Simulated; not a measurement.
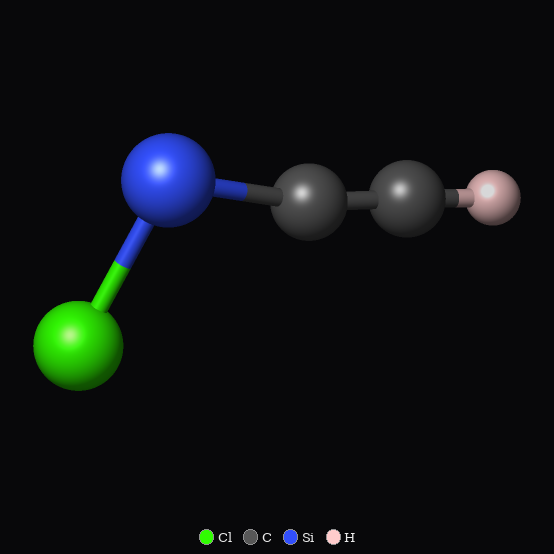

A ball-and-stick model of a molecule.

Question: What is the molecular formula?

Answer: C₂HClSi, 5 atoms: 2 carbon, 1 hydrogen, 1 chlorine and 1 silicon.

Question: How many atoms are distinct by symmetry?

Answer: 5: 1 Cl, 1 C, 1 Si, 1 C, 1 H.

Question: How many bonds of each kind are drawn?

Answer: 1 C–Si, 1 Cl–Si, 1 C–C, 1 C–H. Sticks follow a distance rule.

Question: Give the symmetry (Schoenflies symbol).

Answer: Cs.

More results for the same structure follow; atom numbers are the same in all pictures, views and colours differ. Computed geometry: PBE0-D4/def2-TZVP optimisation. No frequency run is at hand to confirm it as a minimum.

## Dipole moment

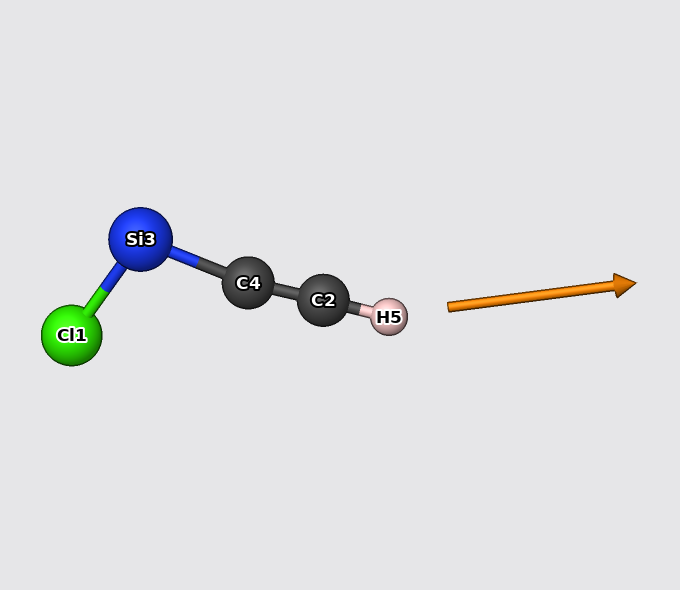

The arrow beside the molecule shows the direction of the dipole moment, from the negative to the positive end (its length means nothing). No frequency run is at hand to confirm it as a minimum. Level of theory: RKS PBE0-D4/def2-TZVP.

Question: Estimate the dipole moment.

Answer: 1.86 D; it points from the side of Cl1 to the side of H5 (the outermost atoms at the two ends).

## Electronic properties

No frequency run is at hand to confirm it as a minimum. Properties computed with RKS PBE0-D4/def2-TZVPP.

Question: Give the LUMO energy (Kohn–Sham orbital) at this level.

Answer: −3.01 eV.

Question: What is the HOMO energy (Kohn–Sham orbital)?

Answer: −7.26 eV.

## Charges

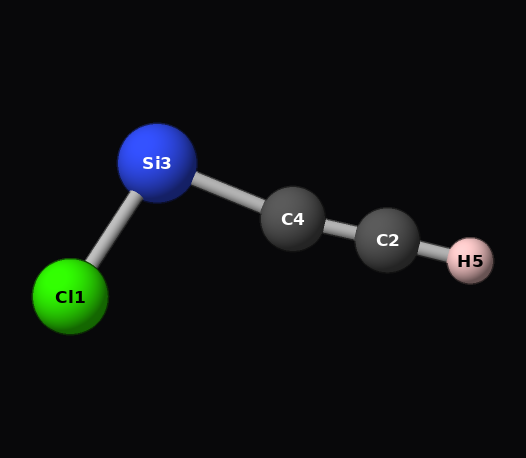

The questions are on Mulliken charges. No frequency run is at hand to confirm it as a minimum. Properties computed with RKS PBE0-D4/def2-TZVP.

Question: Which atom carries the highest charge (most positive or least negative)?

Answer: Si3 (0.32 e).

Question: And the lowest?

Answer: Cl1 (−0.22 e).

Give the Mulliken charges atom by atom.

| atom | value (e) |
| --- | --- |
| Cl1 | −0.22 |
| C2 | −0.19 |
| Si3 | 0.32 |
| C4 | −0.10 |
| H5 | 0.19 |

Mulliken values depend strongly on the basis set and can even reverse the polarity of a bond.

Wall time of the runs with 5 atoms in the input: PBE0-D4/def2-TZVPP, 1.9 s; PBE0-D4/def2-TZVP, 89 s. They ran on 2 threads of Arm Neoverse V2. Launch command: `dft run in.yaml --threads 2 --pin off --events-out ev --progress --plain --max-ram 4352MiB`. The times give a sense of scale, and aren't a controlled comparison. The hosts were shared with other jobs. The program was a development build.
